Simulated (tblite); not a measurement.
Geometry relaxation of C7H14Si2

System: C7H14Si2, SMILES CC[SiH2]C#C[SiH2]C1CC1.
Method: GFN2-xTB geometry optimisation, gas phase (tblite 0.8.0).

It belongs to a series of runs on one base structure; here: H on Si replaced by cPr.

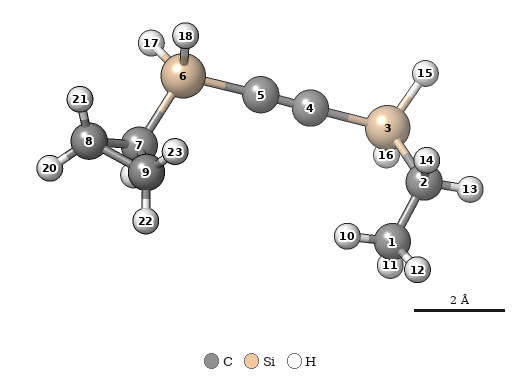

The input geometry (ball-and-stick view, seen at a tilt; atoms are numbered from 1 in the order of the input).

## The input
```
{"job": {"kind": "relax", "xc": "GFN2-xTB", "basis": "xTB"}, "charge": 0, "multiplicity": 1}
C     -3.000700     1.185700    -1.156000
C     -3.562700    -0.087600    -0.549200
Si    -2.569300    -1.652800    -0.893300
C     -0.833000    -1.531900    -0.233100
C      0.285900    -1.460500     0.213900
Si     2.028300    -1.321200     0.871100
C      2.824400     0.316800     0.369700
C      3.900300     0.918800     1.250900
C      2.536900     1.546500     1.184900
H     -2.006400     1.410600    -0.781800
H     -2.964500     1.117000    -2.249000
H     -3.658600     2.032300    -0.898400
H     -4.587900    -0.239500    -0.888000
H     -3.618200     0.038100     0.544100
H     -3.279900    -2.800500    -0.284000
H     -2.541400    -1.871600    -2.352400
H      2.864200    -2.433800     0.359700
H      2.011300    -1.428900     2.355700
H      2.922500     0.431800    -0.693100
H      4.720400     1.432100     0.765900
H      4.176300     0.435200     2.178500
H      2.435800     2.494600     0.655000
H      1.911600     1.495600     2.080400
```

The first line tells a small driver script what to run in tblite; the rest is the geometry in Å.

Command:
```bash
OMP_NUM_THREADS=1 python <driver script> task.json out
```

## Log
```
step      E/eV     max force
  0    -693.22779    0.946
  1    -693.25248    1.631
  2    -693.26866    0.676
  3    -693.27949    0.258
  4    -693.28516    0.139
  5    -693.29021    0.181
  6    -693.29346    0.129
  7    -693.29623    0.125
  8    -693.29878    0.130
  9    -693.30145    0.120
 10    -693.30360    0.102
 11    -693.30514    0.078
 12    -693.30631    0.078
 13    -693.30736    0.085
 14    -693.30823    0.059
 15    -693.30880    0.047
 16    -693.30922    0.056
 17    -693.30967    0.063
 18    -693.31016    0.063
 19    -693.31051    0.036
 20    -693.31069    0.025
 21    -693.31079    0.021
 22    -693.31090    0.031
 23    -693.31107    0.035
 24    -693.31127    0.034
 25    -693.31142    0.025
 26    -693.31152    0.021
 27    -693.31161    0.023
 28    -693.31171    0.023
 29    -693.31181    0.019
 30    -693.31188    0.017
 31    -693.31194    0.016
 32    -693.31201    0.022
 33    -693.31212    0.028
 34    -693.31226    0.030
 35    -693.31237    0.022
 36    -693.31244    0.023
 37    -693.31252    0.021
 38    -693.31261    0.030
 39    -693.31273    0.033
 40    -693.31283    0.020
 41    -693.31291    0.020
 42    -693.31300    0.022
 43    -693.31310    0.032
 44    -693.31322    0.032
 45    -693.31333    0.021
 46    -693.31344    0.024
 47    -693.31358    0.032
 48    -693.31379    0.053
 49    -693.31407    0.056
 50    -693.31431    0.039
 51    -693.31449    0.027
 52    -693.31463    0.033
 53    -693.31480    0.051
 54    -693.31502    0.053
 55    -693.31523    0.037
 56    -693.31542    0.027
 57    -693.31557    0.030
 58    -693.31572    0.038
 59    -693.31584    0.032
 60    -693.31593    0.022
 61    -693.31600    0.019
 62    -693.31606    0.026
 63    -693.31614    0.027
 64    -693.31621    0.021
 65    -693.31630    0.022
 66    -693.31639    0.023
 67    -693.31650    0.025
 68    -693.31659    0.022
 69    -693.31666    0.017
 70    -693.31673    0.015
 71    -693.31680    0.023
 72    -693.31687    0.026
 73    -693.31694    0.024
 74    -693.31700    0.015
 75    -693.31704    0.015
 76    -693.31708    0.021
 77    -693.31712    0.021
 78    -693.31717    0.020
 79    -693.31721    0.015
 80    -693.31726    0.017
 81    -693.31730    0.019
 82    -693.31734    0.016
 83    -693.31739    0.015
 84    -693.31744    0.016
 85    -693.31749    0.017
 86    -693.31754    0.016
 87    -693.31760    0.016
 88    -693.31766    0.021
 89    -693.31774    0.022
 90    -693.31782    0.022
 91    -693.31789    0.018
 92    -693.31794    0.017
 93    -693.31799    0.018
 94    -693.31804    0.018
 95    -693.31809    0.014
 96    -693.31812    0.010
```

## Trajectory as extended XYZ (Å, eV, eV/Å), 5 of the 97 frames kept, from step=0 to step=96
```
23
Properties=species:S:1:pos:R:3:forces:R:3 step=0 energy=-693.22779
C    -3.0007    1.1857   -1.1560   -0.4460   0.4140  -0.1920
C    -3.5627   -0.0876   -0.5492    0.0040   0.1090   0.6200
Si   -2.5693   -1.6528   -0.8933    0.1420  -0.5280  -0.2620
C    -0.8330   -1.5319   -0.2331   -0.6870  -0.0300  -0.2250
C     0.2859   -1.4605    0.2139    0.7990   0.1380   0.2550
Si    2.0283   -1.3212    0.8711    0.0350  -0.3170   0.2830
C     2.8244    0.3168    0.3697   -0.1720  -0.2940   0.8830
C     3.9003    0.9188    1.2509   -0.4320   0.1590  -0.3000
C     2.5369    1.5465    1.1849    0.1510   0.3560   0.0020
H    -2.0064    1.4106   -0.7818    0.0500  -0.0900  -0.0120
H    -2.9645    1.1170   -2.2490    0.0620  -0.0060   0.2450
H    -3.6586    2.0323   -0.8984    0.2710  -0.1970  -0.1280
H    -4.5879   -0.2395   -0.8880   -0.0270   0.0590  -0.0450
H    -3.6182    0.0381    0.5441   -0.0650   0.0640  -0.2290
H    -3.2799   -2.8005   -0.2840    0.1720   0.1350   0.0270
H    -2.5414   -1.8716   -2.3524    0.1330   0.0240   0.0630
H     2.8642   -2.4338    0.3597   -0.1830   0.1380  -0.0300
H     2.0113   -1.4289    2.3557   -0.1050   0.0760  -0.2920
H     2.9225    0.4318   -0.6931    0.1640   0.3070  -0.2680
H     4.7204    1.4321    0.7659   -0.0290  -0.0470   0.0470
H     4.1763    0.4352    2.1785   -0.0180  -0.1000  -0.1700
H     2.4358    2.4946    0.6550    0.0230  -0.2430   0.1710
H     1.9116    1.4956    2.0804    0.1590  -0.1260  -0.4430
23
Properties=species:S:1:pos:R:3:forces:R:3 step=24 energy=-693.31127
C    -2.9928    1.1777   -1.1487    0.0000   0.0040  -0.0040
C    -3.5604   -0.0883   -0.5160    0.0020   0.0170   0.0020
Si   -2.5509   -1.6573   -0.9051   -0.0150  -0.0020  -0.0080
C    -0.8353   -1.4864   -0.2300    0.0000  -0.0060  -0.0080
C     0.2940   -1.4086    0.2018   -0.0020   0.0030   0.0090
Si    2.0132   -1.3329    0.8852    0.0070   0.0030   0.0100
C     2.7938    0.3086    0.3859   -0.0070   0.0020  -0.0040
C     3.8748    0.9152    1.2368    0.0080  -0.0220  -0.0060
C     2.5293    1.5548    1.1830   -0.0230   0.0050  -0.0050
H    -1.9859    1.3718   -0.7832   -0.0090  -0.0160  -0.0100
H    -2.9499    1.0827   -2.2321    0.0150  -0.0090   0.0040
H    -3.6144    2.0411   -0.9121    0.0130   0.0010   0.0090
H    -4.5875   -0.2276   -0.8618    0.0080   0.0000   0.0030
H    -3.6182    0.0539    0.5651    0.0010  -0.0080   0.0080
H    -3.1852   -2.8140   -0.2561    0.0050   0.0020  -0.0160
H    -2.4504   -1.8513   -2.3589   -0.0100   0.0020   0.0090
H     2.8001   -2.4423    0.3275   -0.0080   0.0050   0.0080
H     1.9331   -1.4235    2.3503    0.0050   0.0030  -0.0100
H     2.9083    0.4649   -0.6815    0.0030   0.0030   0.0010
H     4.7019    1.4089    0.7483    0.0090   0.0080  -0.0120
H     4.1575    0.4045    2.1450    0.0190  -0.0100   0.0200
H     2.4258    2.4907    0.6548   -0.0060   0.0250  -0.0220
H     1.8945    1.4846    2.0533   -0.0140  -0.0100   0.0220
23
Properties=species:S:1:pos:R:3:forces:R:3 step=48 energy=-693.31379
C    -2.9435    1.1601   -1.1364   -0.0080   0.0170  -0.0080
C    -3.5416   -0.0899   -0.5015    0.0030   0.0060   0.0120
Si   -2.5637   -1.6688   -0.9215    0.0090  -0.0190  -0.0030
C    -0.8490   -1.5127   -0.2393    0.0160   0.0090  -0.0080
C     0.2742   -1.4130    0.2043   -0.0230  -0.0040   0.0020
Si    1.9901   -1.3237    0.8944    0.0090   0.0480  -0.0210
C     2.7715    0.3156    0.3851    0.0040   0.0080   0.0070
C     3.8627    0.9249    1.2225   -0.0160  -0.0060  -0.0110
C     2.5139    1.5622    1.1854   -0.0130  -0.0070  -0.0130
H    -1.9234    1.3137   -0.7901   -0.0030   0.0050   0.0070
H    -2.9218    1.0691   -2.2207    0.0010  -0.0030  -0.0040
H    -3.5298    2.0431   -0.8842    0.0150   0.0090   0.0090
H    -4.5754   -0.2012   -0.8358    0.0010   0.0050   0.0040
H    -3.5805    0.0457    0.5813   -0.0040  -0.0010   0.0010
H    -3.2002   -2.8380   -0.3015   -0.0120  -0.0060   0.0000
H    -2.4782   -1.8226   -2.3800    0.0100  -0.0160  -0.0070
H     2.7676   -2.4408    0.3448    0.0280  -0.0200   0.0010
H     1.9157   -1.3915    2.3587   -0.0080  -0.0140   0.0280
H     2.8756    0.4721   -0.6836   -0.0060   0.0000   0.0080
H     4.6814    1.4219    0.7211   -0.0160  -0.0140   0.0070
H     4.1612    0.4161    2.1282   -0.0030   0.0090  -0.0140
H     2.3989    2.4976    0.6555    0.0050  -0.0170   0.0220
H     1.8897    1.4872    2.0646    0.0120   0.0100  -0.0180
23
Properties=species:S:1:pos:R:3:forces:R:3 step=72 energy=-693.31687
C    -2.8515    1.1530   -1.1047   -0.0020  -0.0010   0.0000
C    -3.4891   -0.0879   -0.4902    0.0010  -0.0040   0.0090
Si   -2.5745   -1.6940   -0.9532    0.0230   0.0020   0.0090
C    -0.8582   -1.5698   -0.2667    0.0070  -0.0010   0.0020
C     0.2560   -1.4577    0.1963   -0.0020  -0.0040   0.0000
Si    1.9573   -1.3162    0.9148   -0.0200  -0.0150  -0.0080
C     2.7025    0.3292    0.3780    0.0100  -0.0080  -0.0010
C     3.8188    0.9346    1.1824   -0.0010   0.0180   0.0070
C     2.4717    1.5766    1.1828   -0.0020   0.0010   0.0010
H    -1.8144    1.2448   -0.7879    0.0010   0.0000   0.0010
H    -2.8705    1.0956   -2.1913    0.0060   0.0080  -0.0020
H    -3.3819    2.0557   -0.8033   -0.0030  -0.0010  -0.0020
H    -4.5327   -0.1502   -0.8060    0.0030   0.0060  -0.0060
H    -3.5022    0.0211    0.5962   -0.0090   0.0070   0.0070
H    -3.2483   -2.8510   -0.3494    0.0010  -0.0030   0.0000
H    -2.4895   -1.8351   -2.4128   -0.0020  -0.0040  -0.0070
H     2.7868   -2.4180    0.4067   -0.0060  -0.0050   0.0100
H     1.8536   -1.3603    2.3802    0.0000  -0.0040  -0.0060
H     2.7748    0.4824   -0.6930   -0.0030   0.0040  -0.0140
H     4.6247    1.4285    0.6591    0.0020   0.0030  -0.0080
H     4.1417    0.4254    2.0789   -0.0030   0.0010   0.0020
H     2.3487    2.5120    0.6563   -0.0050   0.0010  -0.0010
H     1.8715    1.5082    2.0782    0.0030  -0.0040   0.0060
23
Properties=species:S:1:pos:R:3:forces:R:3 step=96 energy=-693.31812
C    -2.8052    1.1611   -1.0808   -0.0030  -0.0050   0.0020
C    -3.4683   -0.0803   -0.4938   -0.0050   0.0000   0.0010
Si   -2.5676   -1.6944   -0.9592   -0.0050   0.0050   0.0010
C    -0.8488   -1.5854   -0.2795   -0.0010  -0.0020   0.0050
C     0.2637   -1.4832    0.1893    0.0020  -0.0040   0.0080
Si    1.9549   -1.3316    0.9273    0.0050  -0.0010   0.0030
C     2.6790    0.3183    0.3735   -0.0010   0.0040  -0.0010
C     3.7960    0.9535    1.1534    0.0020   0.0030  -0.0020
C     2.4347    1.5640    1.1782    0.0040   0.0030   0.0010
H    -1.7712    1.2340   -0.7485   -0.0090   0.0040   0.0010
H    -2.8102    1.1221   -2.1686    0.0080  -0.0030   0.0040
H    -3.3294    2.0653   -0.7727    0.0080  -0.0010  -0.0010
H    -4.5061   -0.1251   -0.8310    0.0000   0.0000  -0.0080
H    -3.5040    0.0172    0.5933    0.0070   0.0000   0.0010
H    -3.2469   -2.8449   -0.3488   -0.0030  -0.0020  -0.0010
H    -2.4947   -1.8417   -2.4190    0.0030   0.0030  -0.0040
H     2.7970   -2.4385    0.4530   -0.0030   0.0040  -0.0030
H     1.8314   -1.3546    2.3915    0.0030  -0.0040  -0.0020
H     2.7270    0.4704   -0.6996   -0.0010  -0.0010  -0.0020
H     4.5778    1.4640    0.6095    0.0060  -0.0030  -0.0020
H     4.1507    0.4576    2.0453   -0.0090  -0.0030  -0.0010
H     2.2793    2.4947    0.6519   -0.0060   0.0010   0.0000
H     1.8562    1.4844    2.0869   -0.0030   0.0000  -0.0030
```

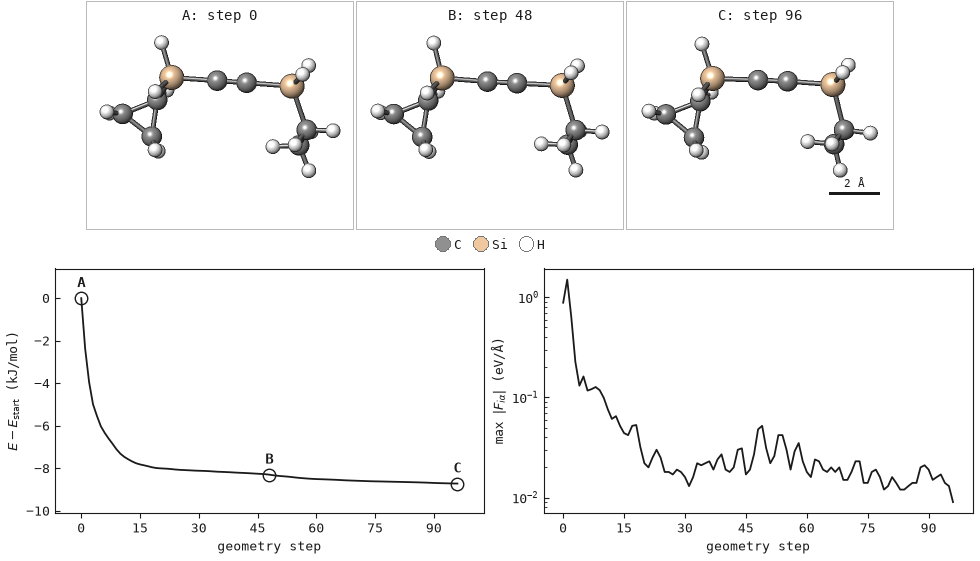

Frames of the relaxation (ball-and-stick view, seen at a tilt) above the curves, on which the letters mark them (steps are counted from 0).

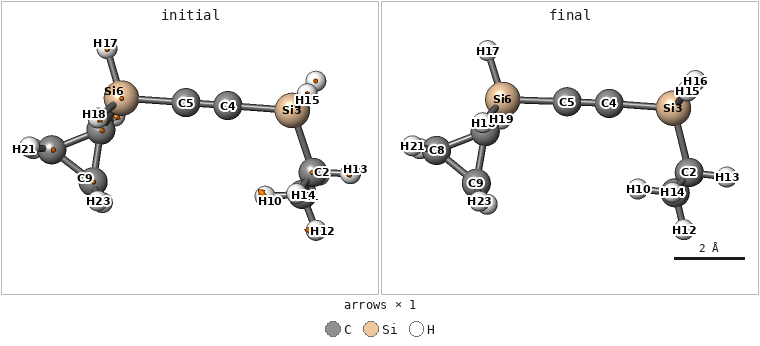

Before (left) and after (right) the relaxation, at one scale (ball-and-stick view, seen at a tilt). The orange arrows give the displacements, at true length. The largest move after the best rigid fit is that of H12, 0.35 Å. Largest moves by element: H 0.35 Å, C 0.21 Å, Si 0.09 Å. Among the contacts that change: C2–Si3 1.885 → 1.906 Å, Si6–H18 1.489 → 1.470 Å, C5–Si6 1.867 → 1.851 Å, C7–C8 1.515 → 1.503 Å. Among the angles that change: C2–Si3–C4 111.9° → 107.4°, H17–Si6–H18 107.2° → 111.0°, C5–Si6–C7 111.4° → 107.8°. After 96 geometry steps the energy has fallen by 8.72 kJ/mol. The largest force component goes from 0.88 to 0.009 eV/Å. (Atoms are counted from 1 in the order of the input.)

## Summary

```json
{"quantity": "outcome", "value": "converged"}
{"quantity": "total energy", "value": "−693.3181 eV"}
{"quantity": "hardware", "value": "1 CPU thread, shared host"}
{"quantity": "wall time", "value": "1.6 s"}
{"quantity": "peak memory", "value": "0.18 GiB"}
```

Hardware: one thread of Arm Neoverse N1. The machine was shared with other jobs.
